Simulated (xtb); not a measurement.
Geometry relaxation of ZnH2 (part 1 of 2)

The run: geometry relaxation of ZnH2, SMILES [H][Zn][H]. Method and program: GFN2-xTB (xtb 6.7.1).

The geometry comes from this level: GFN2-xTB.

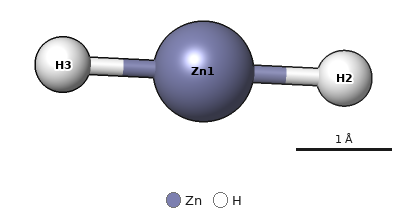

The starting structure (ball-and-stick view, seen at a tilt; atoms are numbered from 1 in the order of the input). Sticks mark near contacts.

The input (start.xyz):
```
3
start
Zn     0.00021000     0.00012000    -0.00008000
H     -0.01812000    -0.02234000     1.49890000
H      0.01792000     0.02222000    -1.49882000
```

Hardware: 1 thread of Intel Xeon (Sapphire Rapids), 128 GiB of memory available, shared host.

Run as:
```bash
xtb start.xyz --ohess vtight -u 0 --gfn 2 -P 1 > start.out
```

Log:
```
* xtb version 6.7.1
   ID    Z sym.   atoms
    1   30 Zn     1
    2    1 H      2, 3

           -------------------------------------------------
          |                Calculation Setup                |
           -------------------------------------------------

          program call               : xtb start.xyz --ohess vtight -u 0 --gfn 2 -P 1
          coordinate file            : start.xyz
          omp threads                :                     1

           -------------------------------------------------
          |                 G F N 2 - x T B                 |
           -------------------------------------------------

      * Hamiltonian:
        H0-scaling (s, p, d)           1.850000    2.230000    2.230000
        zeta-weighting                 0.500000
      * Dispersion:
        s8                             2.700000
        a1                             0.520000
        a2                             5.000000
        s9                             5.000000
      * Repulsion:
        kExp                           1.500000    1.000000
        rExp                           1.000000
      * Coulomb:
        alpha                          2.000000
        third order                    shell-resolved
        anisotropic                    true
        a3                             3.000000
        a5                             4.000000
        cn-shift                       1.200000
        cn-exp                         4.000000
        max-rad                        5.000000

          ...................................................
          :                      SETUP                      :
          :.................................................:
          :  # basis functions                   6          :
          :  # atomic orbitals                   6          :
          :  # shells                            4          :
          :  # electrons                         4          :
          :  max. iterations                   250          :
          :  Hamiltonian                  GFN2-xTB          :
          :  restarted?                      false          :
          :  GBSA solvation                  false          :
          :  PC potential                    false          :
          :  electronic temp.          300.0000000     K    :
          :  accuracy                    1.0000000          :
          :  -> integral cutoff          0.2500000E+02      :
          :  -> integral neglect         0.1000000E-07      :
          :  -> SCF convergence          0.1000000E-05 Eh   :
          :  -> wf. convergence          0.1000000E-03 e    :
          :  Broyden damping             0.4000000          :
          :  net charge                          0          :
          :  unpaired electrons                  0          :
          ...................................................

 iter      E             dE          RMSdq      gap      omega  full diag
   1     -1.4876806 -0.148768E+01  0.356E+01    8.36       0.0  T
   2     -1.5672876 -0.796070E-01  0.244E+01    7.09       1.0  T
   3     -1.5600207  0.726692E-02  0.576E+00    8.00       1.0  T
   4     -1.5685005 -0.847979E-02  0.372E-01    7.53       1.0  T
   5     -1.5686717 -0.171237E-03  0.946E-02    7.60       1.0  T
   6     -1.5686827 -0.109083E-04  0.276E-02    7.57       2.1  T
   7     -1.5686857 -0.304314E-05  0.958E-04    7.58      60.2  T
   8     -1.5686857 -0.148986E-09  0.454E-04    7.58     127.1  T
   9     -1.5686857 -0.424824E-09  0.206E-05    7.58    2807.1  T

   *** convergence criteria satisfied after 9 iterations ***

         #    Occupation            Energy/Eh            Energy/eV
      -------------------------------------------------------------
         1        2.0000           -0.4971521             -13.5282
         2        2.0000           -0.4051271             -11.0241 (HOMO)
         3                         -0.1266677              -3.4468 (LUMO)
         4                         -0.1266676              -3.4468
         5                         -0.0761230              -2.0714
         6                          0.7330229              19.9466
      -------------------------------------------------------------
                  HL-Gap            0.2784594 Eh            7.5773 eV
             Fermi-level           -0.2658974 Eh           -7.2354 eV

 SCC (total)                   0 d,  0 h,  0 min,  0.001 sec
 SCC setup                      ...        0 min,  0.000 sec (  5.744%)
 Dispersion                     ...        0 min,  0.000 sec (  1.881%)
 classical contributions        ...        0 min,  0.000 sec (  0.918%)
 integral evaluation            ...        0 min,  0.000 sec (  7.276%)
 iterations                     ...        0 min,  0.001 sec ( 68.637%)
 molecular gradient             ...        0 min,  0.000 sec (  9.009%)
 printout                       ...        0 min,  0.000 sec (  5.902%)

         :::::::::::::::::::::::::::::::::::::::::::::::::::::
         ::                     SUMMARY                     ::
         :::::::::::::::::::::::::::::::::::::::::::::::::::::
         :: total energy              -1.560407830213 Eh    ::
         :: gradient norm              0.000075099539 Eh/a0 ::
         :: HOMO-LUMO gap              7.577265535591 eV    ::
         ::.................................................::
         :: SCC energy                -1.568685706016 Eh    ::
         :: -> isotropic ES            0.029392526785 Eh    ::
         :: -> anisotropic ES          0.004960588885 Eh    ::
         :: -> anisotropic XC          0.004057562421 Eh    ::
         :: -> dispersion             -0.000602724772 Eh    ::
         :: repulsion energy           0.008277875803 Eh    ::
         :: add. restraining           0.000000000000 Eh    ::
         :: total charge               0.000000000000 e     ::
         :::::::::::::::::::::::::::::::::::::::::::::::::::::

      -----------------------------------------------------------
     |                   =====================                   |
     |                        A N C O P T                        |
     |                   =====================                   |
     |               Approximate Normal Coordinate               |
     |                Rational Function Optimizer                |
      -----------------------------------------------------------
      -----------------------------------------------------------
     |                   =====================                   |
     |                        A N C O P T                        |
     |                   =====================                   |
     |               Approximate Normal Coordinate               |
     |                Rational Function Optimizer                |
      -----------------------------------------------------------

          ...................................................
          :                      SETUP                      :
          :.................................................:
          :   optimization level         verytight          :
          :   max. optcycles                   200          :
          :   ANC micro-cycles                  20          :
          :   degrees of freedom                 4          :
          :.................................................:
          :   RF solver                   davidson          :
          :   write xtbopt.log                true          :
          :   linear (good luck)              true          :
          :   energy convergence         0.1000000E-06 Eh   :
          :   grad. convergence          0.2000000E-03 Eh/α :
          :   maxmium RF displ.          1.0000000          :
          :   Hlow (freq-cutoff)         0.1000000E-01      :
          :   Hmax (freq-cutoff)         5.0000000          :
          :   S6 in model hess.         20.0000000          :
          ...................................................

generating ANC from exact Hessian ...
Using Lindh-Hessian (1995)
 Shifting diagonal of input Hessian by    9.9026112881918267E-003
 Lowest  eigenvalues of input Hessian
    0.000000    0.000000    0.000000    0.000000    0.000000    0.010000
    0.036936    0.220954    0.642392
 Highest eigenvalues
    0.000000    0.000000    0.010000    0.036936    0.220954    0.642392

........................................................................
.............................. CYCLE    1 ..............................
........................................................................

 iter      E             dE          RMSdq      gap      omega  full diag
   1     -1.5686857 -0.156869E+01  0.201E-08    7.58       0.0  T
   2     -1.5686857 -0.666134E-15  0.168E-08    7.58  100000.0  T
   3     -1.5686857  0.444089E-15  0.102E-08    7.58  100000.0  T
     SCC iter.                  ...        0 min,  0.000 sec
     gradient                   ...        0 min,  0.000 sec
 * total energy  :    -1.5604078 Eh     change       -0.1556533E-11 Eh
   gradient norm :     0.0000751 Eh/α   predicted     0.0000000E+00 (-100.00%)
   displ. norm   :     0.0005155 α      lambda       -0.1485393E-07
   maximum displ.:     0.0004061 α      in ANC's #2, #3, #4, ...

   *** GEOMETRY OPTIMIZATION CONVERGED AFTER 1 ITERATIONS ***

------------------------------------------------------------------------
 total energy gain   :        -0.0000000 Eh       -0.0000 kcal/mol
 total RMSD          :         0.0000000 a0        0.0000 Å
 total power (kW/mol):        -0.0000000 (step)   -0.0000 (real)
------------------------------------------------------------------------

 ANCopt (total)                0 d,  0 h,  0 min,  0.001 sec
 optimizer setup                ...        0 min,  0.000 sec (  7.220%)
 model hessian                  ...        0 min,  0.000 sec (  2.665%)
 ANC generation                 ...        0 min,  0.000 sec (  3.941%)
 coordinate transformation      ...        0 min,  0.000 sec (  1.492%)
 single point calculation       ...        0 min,  0.000 sec ( 61.105%)
 optimization log               ...        0 min,  0.000 sec (  4.986%)
 hessian update                 ...        0 min,  0.000 sec (  0.094%)
 rational function              ...        0 min,  0.000 sec ( 10.794%)

================
 final structure:
================
3
 xtb: 6.7.1
Zn           0.00021000000000        0.00012000000000       -0.00008000000000
H           -0.01812000000000       -0.02234000000000        1.49890000000000
H            0.01792000000000        0.02222000000000       -1.49882000000000

 Bond Distances (Angstroems)
 ---------------------------
Zn1-H2=1.4993        Zn1-H3=1.4990        H2-Zn1=1.4993        H3-Zn1=1.4990
 Zn H  Rav=1.4991 sigma=0.0001  Rmin=1.4990  Rmax=1.4993     2

 selected bond angles (degree)
 --------------------
H3-Zn1-H2=179.97

 selected dihedral angles (degree)
 ---------------------------------

           -------------------------------------------------
          |                Final Singlepoint                |
           -------------------------------------------------
```

The xtb run behind this (3 atoms in its input) needed 0.03 s on one thread of Intel Xeon Platinum 8488C (Sapphire Rapids). The machine was shared with other jobs, which can slow a run.
